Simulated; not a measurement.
## In: geometry relaxation (part 1 of 2)

The run: geometry relaxation of In (2 atoms in the cell). Method and program: DFT, PBEsol, PAW with the program's default frozen-core files, scalar-relativistic, no spin polarisation.

The structure was built on a prototype by a generator; it need not be a known phase. It belongs to a series of runs on one base structure; here: cell relaxed at zero pressure.

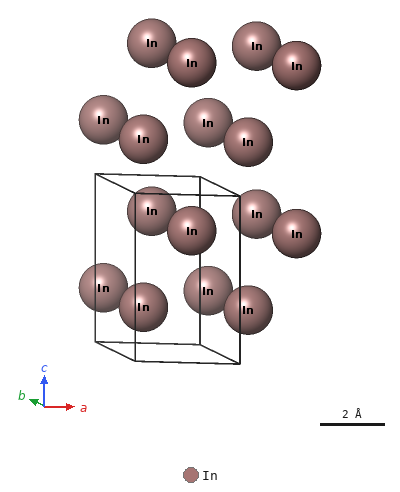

Figure 1. The starting structure (spheres-only view of the cell of the calculation, repeated 2 × 2 × 2, seen slightly off an axis). An atom can appear more than once, as a periodic image.

## Key numbers

```csv
quantity,value
outcome,converged
space group (tolerance 0.01 Å),P6₃/mmc (194)
electrons treated,26
free energy,−11050.8116 eV
Fermi energy,10.317 eV
pressure,0.00 GPa
final volume,51.55 Å³
largest force (length of the vector) at the end,under 0.001 eV/Å
final cell,"a = 3.355 Å, b = 3.355 Å, c = 5.290 Å, α = 90.00°, β = 90.00°, γ = 120.00°"
hardware,"1 thread of Arm Neoverse V1, 112 GiB of memory available, shared host"
wall time,20 s
peak memory,0.36 GiB
```

## Input
```yaml
crystal:
  lattice:
    - [3.3161483879, 0.0, 0.0]
    - [-1.6580741939, 2.8718687466, 0.0]
    - [0.0, 0.0, 5.3721603883]
  atoms:
    - { symbol: In, position: [0.3333333333, 0.6666666667, 0.25] }
    - { symbol: In, position: [0.6666666667, 0.3333333333, 0.75] }
kpoints:
  mp_grid: { grid: [13, 13, 7] }
scf:
  occupations: { method: fermi_dirac, width: 0.1 }
hamiltonian:
  xc: pbesol
  pseudopotentials: { kind: paw }
output:
  forces: true
  stress: true
  write_density: true
  write_potential: true
  elf: true
  volumetric_format: npy
relax:
  f_tol: 0.005
  max_steps: 40
  cell: {}
```

Launch command:
```bash
dft run input.yaml --threads 1 --pin off --max-ram 2048MiB --backend cpu --events-out ev --progress --plain --runs-dir out
```

## Log
```
Engine: dft, aarch64-unknown-linux-gnu
Pseudopotentials: kind: paw
Pseudopotential: In, paw, valence charge 13, recommended cutoff 420 eV (normal), In.paw
Functional definition: PBEsol
  exchange = pbesol_x
  correlation = pbesol_c
Crystal: 2 atoms, lattice volume = 51.162 Å³
Basis set: ecut = 420 eV, 1001 PW (Γ), exchange–correlation on 48×48×72 points (8 copies of the dense FFT grid, shifted against one another)
Bands: 17, of which v1, the nominal top of the filled ones, is band 13 counted from 1 (12 counted from 0)
Symmetry: 24 space group operations
Space group: P63/mmc (ITA 194), of the structure as read, at distance tolerance 3.7e-5 Å
k-points: 84 of 1183
Non-local potential: In, projectors of the file, l = 0: 2, l = 1: 2, l = 2: 2, l = 3: 2
PAW form: soft (Blöchl's): semilocal exchange-correlation on the pseudo side does not see the compensation charge
PAW frozen core: In, regenerated for the run's functional, and the local potential with it (the file was generated under x = pbe(κ = 0.804, μ = 0.2195149727645171), c = pbe(β = 0.06672455060314922))
PAW one-centre angular grid: In, 590 points (default); XC on 64 Gauss nodes
Initial density: superposition of atomic densities (neutral atoms: chi_scale 0, normalization atom), corrected by the library's trained network
Initial wavefunctions: pseudopotential atomic-orbital guess
Functional: x = pbesol(κ = 0.804, μ = 0.12345679012345678), c = pbesol(β = 0.046)
SCF iter   1: F=—  HF=-11050.813948 eV  |F-HF|=—  |Δ(HF+E_count)|=         —  Δρ=3.25e-3  dr2=4.85e-3  ethr=1.77e-3  ⟨swp⟩=5.8  Hψ=7098  notcnv=0
preconditioner: auto → Kerker (q_TF=auto, 2.437 Å⁻¹)  [metal: Δε(μ)=0.038 eV  Ē_g=15.896 eV  σ=0.100 eV  W_gap=0.10  n_scr=10 (ndim 8)  ℏωp=26.5 eV  f_vac=0.000  D(μ)=1.03/eV (n_scr^D=2)]
SCF iter   2: F=—  HF=-11050.809972 eV  |F-HF|=—  |Δ(HF+E_count)|=   3.98e-3  Δρ=1.42e-3  dr2=1.12e-3  ethr=1.87e-5  ⟨swp⟩=2.1  Hψ=3104  notcnv=0
SCF iter   3: F=—  HF=-11050.809516 eV  |F-HF|=—  |Δ(HF+E_count)|=   4.56e-4  Δρ=4.00e-4  dr2=5.56e-5  ethr=4.32e-6  ⟨swp⟩=2.0  Hψ=2451  notcnv=0
SCF iter   4: F=—  HF=-11050.809511 eV  |F-HF|=—  |Δ(HF+E_count)|=   5.00e-6  Δρ=2.76e-4  dr2=3.10e-5  ethr=2.14e-7  ⟨swp⟩=2.0  Hψ=2507  notcnv=0
SCF iter   5: F=—  HF=-11050.809495 eV  |F-HF|=—  |Δ(HF+E_count)|=   1.58e-5  Δρ=1.92e-5  dr2=2.39e-7  ethr=1.19e-7  ⟨swp⟩=2.2  Hψ=2457  notcnv=0
SCF iter   6: F=-11050.809495 eV  HF=-11050.809495 eV  |F-HF|=1.21e-9  |Δ(HF+E_count)|=   5.09e-8  Δρ=4.05e-6  dr2=7.23e-9  ethr=3.85e-10  ⟨swp⟩=8.0  Hψ=8728  notcnv=0
SCF 1 converged in 6 iterations: F = -11050.809495 eV  dr2 = 7.23e-9
  greatest PAW one-centre occupation: 0.981 electrons in one spin orbital (limit 2), on the In atom at site 1 (counted from 0), in its partial waves of l = 2
relax step   1: F+E_penalty+E_count = -11050.80949510 eV  Δ(F+E_penalty+E_count) = +0.000e0 eV  max|allowed force component| = 6.245e-17 eV/Å  Δτ_max = 0.0000 Å  P = +0.300 GPa  Ω = 51.162 Å³  (6 SCF iters, dr2 threshold 1.00e-7 eV, accepted)
Crystal: 2 atoms, lattice volume = 51.523 Å³
Initial density: handed on by an earlier stage of this run
Initial wavefunctions: those handed on with the density
iter 1 solved again at ethr=1.37e-7 eV; its pass at ethr=3.10e-3 eV (dr2=3.56e-5 eV) is discarded
SCF iter   1: F=—  HF=-11050.810226 eV  |F-HF|=—  |Δ(HF+E_count)|=         —  Δρ=2.01e-4  dr2=2.88e-5  ethr=1.37e-7  ⟨swp⟩=3.3  Hψ=9545  notcnv=0
preconditioner: auto → Kerker (q_TF=auto, 2.434 Å⁻¹)  [metal: Δε(μ)=0.015 eV  Ē_g=15.939 eV  σ=0.100 eV  W_gap=0.04  n_scr=10 (ndim 8)  ℏωp=26.4 eV  f_vac=0.000  D(μ)=1.03/eV (n_scr^D=2)]
SCF iter   2: F=—  HF=-11050.810218 eV  |F-HF|=—  |Δ(HF+E_count)|=   8.11e-6  Δρ=1.32e-4  dr2=1.14e-5  ethr=1.11e-7  ⟨swp⟩=2.0  Hψ=2291  notcnv=0
SCF iter   3: F=—  HF=-11050.810215 eV  |F-HF|=—  |Δ(HF+E_count)|=   2.81e-6  Δρ=3.04e-5  dr2=6.93e-7  ethr=4.39e-8  ⟨swp⟩=2.0  Hψ=2500  notcnv=0
SCF iter   4: F=-11050.810215 eV  HF=-11050.810215 eV  |F-HF|=2.29e-9  |Δ(HF+E_count)|=   1.60e-7  Δρ=5.59e-6  dr2=1.13e-8  ethr=7.69e-10  ⟨swp⟩=8.2  Hψ=8942  notcnv=0
SCF 2 converged in 4 iterations: F = -11050.810215 eV  dr2 = 1.13e-8
relax step   2: F+E_penalty+E_count = -11050.81021519 eV  Δ(F+E_penalty+E_count) = -7.201e-4 eV  max|allowed force component| = 4.395e-17 eV/Å  Δτ_max = 0.0000 Å  P = -0.004 GPa  Ω = 51.523 Å³  energy of the carried Pulay correction = -8.665e-5 eV  (4 SCF iters, dr2 threshold 2.00e-7 eV, accepted)
Crystal: 2 atoms, lattice volume = 51.763 Å³
iter 1 solved again at ethr=5.10e-7 eV; its pass at ethr=3.10e-3 eV (dr2=1.33e-4 eV) is discarded
SCF iter   1: F=—  HF=-11050.811194 eV  |F-HF|=—  |Δ(HF+E_count)|=         —  Δρ=3.92e-4  dr2=1.17e-4  ethr=5.10e-7  ⟨swp⟩=2.2  Hψ=9552  notcnv=0
preconditioner: auto → Kerker (q_TF=auto, 2.432 Å⁻¹)  [metal: Δε(μ)=0.036 eV  Ē_g=15.913 eV  σ=0.100 eV  W_gap=0.09  n_scr=10 (ndim 8)  ℏωp=26.3 eV  f_vac=0.000  D(μ)=1.01/eV (n_scr^D=2)]
SCF iter   2: F=—  HF=-11050.811179 eV  |F-HF|=—  |Δ(HF+E_count)|=   1.56e-5  Δρ=2.74e-4  dr2=5.80e-5  ethr=4.49e-7  ⟨swp⟩=1.0  Hψ=1428  notcnv=0
SCF iter   3: F=—  HF=-11050.811165 eV  |F-HF|=—  |Δ(HF+E_count)|=   1.37e-5  Δρ=4.27e-5  dr2=1.48e-6  ethr=2.23e-7  ⟨swp⟩=1.3  Hψ=1500  notcnv=0
SCF iter   4: F=-11050.811165 eV  HF=-11050.811165 eV  |F-HF|=1.01e-8  |Δ(HF+E_count)|=   1.86e-7  Δρ=8.89e-6  dr2=1.88e-8  ethr=7.69e-10  ⟨swp⟩=8.5  Hψ=9594  notcnv=0
SCF 3 converged in 4 iterations: F = -11050.811165 eV  dr2 = 1.88e-8
  Residual-converged pass: ⟨swp⟩=1.0  Hψ=1768  notcnv=0  max |occ|·‖R‖ = 7.0e-9 eV (tolerance 1.0e-8 eV)  dr2=1.88e-8  dr2_onsite=1.83e-9  max |Δocc| = 7.2e-10
relax step   3: F+E_penalty+E_count = -11050.81116495 eV  Δ(F+E_penalty+E_count) = -9.498e-4 eV  max|allowed force component| = 5.551e-17 eV/Å  Δτ_max = 0.0000 Å  P = -0.188 GPa  Ω = 51.763 Å³  energy of the carried Pulay correction = -1.429e-4 eV  (4 SCF iters, dr2 threshold 2.00e-7 eV, accepted)
Crystal: 2 atoms, lattice volume = 51.665 Å³
iter 1 solved again at ethr=2.80e-7 eV; its pass at ethr=3.10e-3 eV (dr2=7.28e-5 eV) is discarded
SCF iter   1: F=—  HF=-11050.811384 eV  |F-HF|=—  |Δ(HF+E_count)|=         —  Δρ=2.90e-4  dr2=6.37e-5  ethr=2.80e-7  ⟨swp⟩=2.5  Hψ=9517  notcnv=0
preconditioner: auto → Kerker (q_TF=auto, 2.433 Å⁻¹)  [metal: Δε(μ)=0.066 eV  Ē_g=15.912 eV  σ=0.100 eV  W_gap=0.16  n_scr=10 (ndim 8)  ℏωp=26.3 eV  f_vac=0.000  D(μ)=0.99/eV (n_scr^D=2)]
SCF iter   2: F=—  HF=-11050.811375 eV  |F-HF|=—  |Δ(HF+E_count)|=   8.46e-6  Δρ=2.02e-4  dr2=3.18e-5  ethr=2.45e-7  ⟨swp⟩=1.0  Hψ=1428  notcnv=0
SCF iter   3: F=—  HF=-11050.811367 eV  |F-HF|=—  |Δ(HF+E_count)|=   7.82e-6  Δρ=3.22e-5  dr2=8.30e-7  ethr=1.22e-7  ⟨swp⟩=1.4  Hψ=1511  notcnv=0
SCF iter   4: F=-11050.811367 eV  HF=-11050.811367 eV  |F-HF|=2.74e-9  |Δ(HF+E_count)|=   8.96e-8  Δρ=6.89e-6  dr2=1.33e-8  ethr=7.69e-10  ⟨swp⟩=8.3  Hψ=9172  notcnv=0
SCF 4 converged in 4 iterations: F = -11050.811367 eV  dr2 = 1.33e-8
  Residual-converged pass: ⟨swp⟩=1.0  Hψ=1767  notcnv=0  max |occ|·‖R‖ = 7.0e-9 eV (tolerance 1.0e-8 eV)  dr2=1.33e-8  dr2_onsite=1.14e-9  max |Δocc| = 4.6e-10
relax step   4: F+E_penalty+E_count = -11050.81136735 eV  Δ(F+E_penalty+E_count) = -2.024e-4 eV  max|allowed force component| = 5.551e-17 eV/Å  Δτ_max = 0.0000 Å  P = -0.087 GPa  Ω = 51.665 Å³  energy of the carried Pulay correction = -1.185e-4 eV  (4 SCF iters, dr2 threshold 2.00e-7 eV, accepted)
Crystal: 2 atoms, lattice volume = 51.553 Å³
iter 1 solved again at ethr=4.09e-8 eV; its pass at ethr=3.10e-3 eV (dr2=1.06e-5 eV) is discarded
SCF iter   1: F=—  HF=-11050.811498 eV  |F-HF|=—  |Δ(HF+E_count)|=         —  Δρ=1.07e-4  dr2=8.36e-6  ethr=4.09e-8  ⟨swp⟩=3.1  Hψ=9436  notcnv=0
preconditioner: auto → Kerker (q_TF=auto, 2.434 Å⁻¹)  [metal: Δε(μ)=0.057 eV  Ē_g=15.922 eV  σ=0.100 eV  W_gap=0.14  n_scr=10 (ndim 8)  ℏωp=26.4 eV  f_vac=0.000  D(μ)=0.99/eV (n_scr^D=2)]
SCF iter   2: F=—  HF=-11050.811497 eV  |F-HF|=—  |Δ(HF+E_count)|=   1.61e-6  Δρ=7.29e-5  dr2=3.96e-6  ethr=3.22e-8  ⟨swp⟩=1.0  Hψ=1428  notcnv=0
SCF iter   3: F=—  HF=-11050.811496 eV  |F-HF|=—  |Δ(HF+E_count)|=   1.03e-6  Δρ=9.97e-6  dr2=6.48e-8  ethr=1.52e-8  ⟨swp⟩=1.9  Hψ=1589  notcnv=0
SCF iter   4: F=-11050.811496 eV  HF=-11050.811496 eV  |F-HF|=1.13e-9  |Δ(HF+E_count)|=   1.24e-8  Δρ=3.20e-6  dr2=2.57e-9  ethr=1.84e-10  ⟨swp⟩=7.7  Hψ=7750  notcnv=0
SCF 5 converged in 4 iterations: F = -11050.811496 eV  dr2 = 2.57e-9
relax step   5: F+E_penalty+E_count = -11050.81149578 eV  Δ(F+E_penalty+E_count) = -1.284e-4 eV  max|allowed force component| = 5.089e-17 eV/Å  Δτ_max = 0.0000 Å  P = -0.003 GPa  Ω = 51.553 Å³  energy of the carried Pulay correction = -9.202e-5 eV  (4 SCF iters, dr2 threshold 4.79e-8 eV, accepted)
Initial wavefunctions: pseudopotential atomic-orbital guess (no wavefunctions were taken with the density)
iter 1 solved again at ethr=1.37e-7 eV; its pass at ethr=3.10e-3 eV (dr2=3.55e-5 eV) is discarded
SCF iter   1: F=—  HF=-11050.811591 eV  |F-HF|=—  |Δ(HF+E_count)|=         —  Δρ=3.32e-5  dr2=9.02e-8  ethr=1.37e-7  ⟨swp⟩=2.6  Hψ=10353  notcnv=0
preconditioner: auto → Kerker (q_TF=auto, 2.434 Å⁻¹)  [metal: Δε(μ)=0.058 eV  Ē_g=15.924 eV  σ=0.100 eV  W_gap=0.14  n_scr=10 (ndim 8)  ℏωp=26.4 eV  f_vac=0.000  D(μ)=0.99/eV (n_scr^D=2)]
SCF iter   2: F=—  HF=-11050.811587 eV  |F-HF|=—  |Δ(HF+E_count)|=   4.21e-6  Δρ=1.70e-5  dr2=2.35e-8  ethr=3.47e-10  ⟨swp⟩=2.1  Hψ=2486  notcnv=0
SCF iter   3: F=—  HF=-11050.811587 eV  |F-HF|=—  |Δ(HF+E_count)|=   3.99e-8  Δρ=3.50e-6  dr2=1.32e-9  ethr=9.03e-11  ⟨swp⟩=2.7  Hψ=2464  notcnv=0
SCF iter   4: F=—  HF=-11050.811587 eV  |F-HF|=—  |Δ(HF+E_count)|=   1.23e-9  Δρ=3.63e-7  dr2=6.14e-11  ethr=5.08e-12  ⟨swp⟩=2.6  Hψ=2435  notcnv=0
SCF iter   5: F=-11050.811587 eV  HF=-11050.811587 eV  |F-HF|=0.00e0  |Δ(HF+E_count)|=  7.28e-12  Δρ=7.01e-8  dr2=3.36e-12  ethr=1.00e-12  ⟨swp⟩=5.9  Hψ=6613  notcnv=0
SCF 6 converged in 5 iterations: F = -11050.811587 eV  dr2 = 3.36e-12
relax step   6: F+E_penalty+E_count = -11050.81158732 eV  Δ(F+E_penalty+E_count) = -9.154e-5 eV  max|allowed force component| = 5.551e-17 eV/Å  Δτ_max = 0.0000 Å  P = -0.005 GPa  Ω = 51.553 Å³  stress off target by 1.23e-2 GPa  SCF on the basis re-selected at this cell (its energy is not comparable with the rows above)  (5 SCF iters)
```

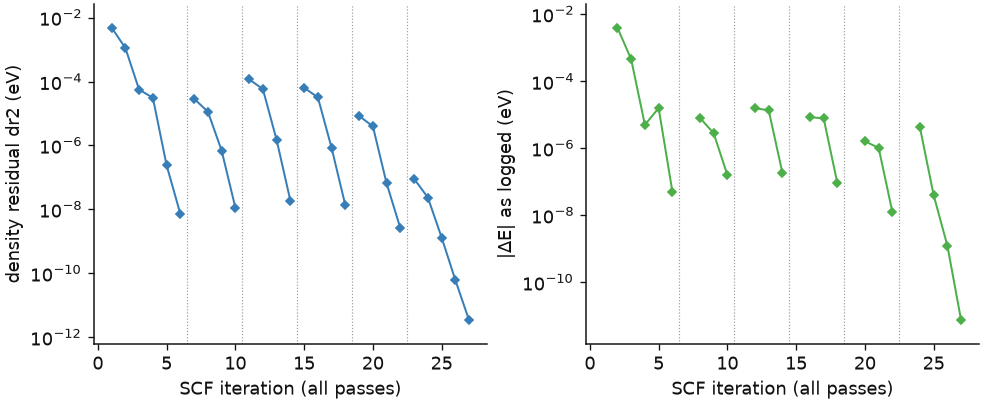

Figure 2. Convergence of the self-consistent field: density residual dr2 and size of the energy change against the SCF iteration. The dotted lines part the SCF passes of the relaxation: geometry steps, rejected trials and re-solves on a re-selected basis. The 6 passes take 4 to 6 iterations each, 27 in all.

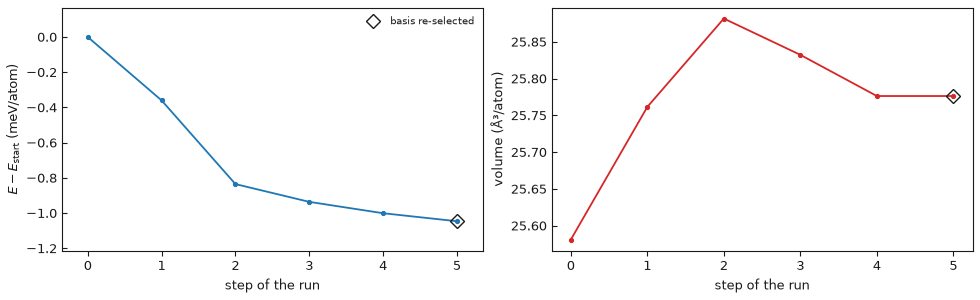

Figure 3. Progress of the relaxation, step by step (the first geometry is step 0 here and step 1 in the log).
